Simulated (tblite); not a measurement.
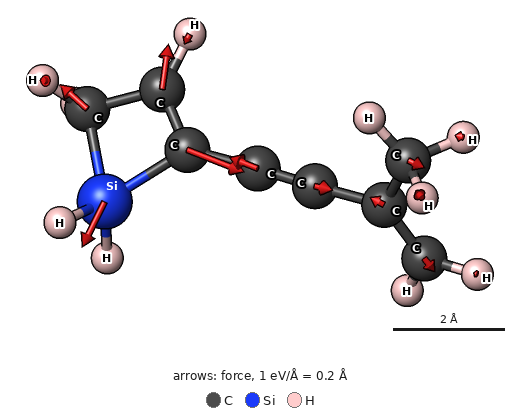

Starting geometry of C₈H₁₀Si with the computed forces as red arrows. A ball-and-stick model, seen at a tilt.

These are results of GFN2-xTB geometry optimisation, gas phase in tblite, not measurements. 

Q: Is this structure relaxed? If not, where do the atoms go?

A: It isn't relaxed: the largest force vector, on a C atom, is 6.22 eV/Å. The final displacements have little in common with the starting forces (cosine between the two patterns 0.10). After 161 geometry steps the energy has fallen by 0.768 eV. The atom that moves furthest after the best rigid fit is an H atom (1.15 Å). By element the largest moves are H 1.15 Å, C 0.35 Å, Si 0.19 Å. Some distances before and after: C–Si 1.789 → 1.906 Å, C–Si 1.815 → 1.928 Å, C–C 1.455 → 1.392 Å, C–C 1.292 → 1.348 Å. Bond angles that change, for instance: Si–C–H 111.1° → 117.5°, H–C–H 103.1° → 109.2°, C–C–H 104.6° → 110.1°. Among other motions, torsion angles change about C–C by about 60°.

Run time: the GFN2-xTB geometry optimisation behind this (19 atoms in its input) took 1.1 s of wall time on one thread of Arm Neoverse V2, with a peak memory of 0.18 GiB. The host was shared, so the time is rough.
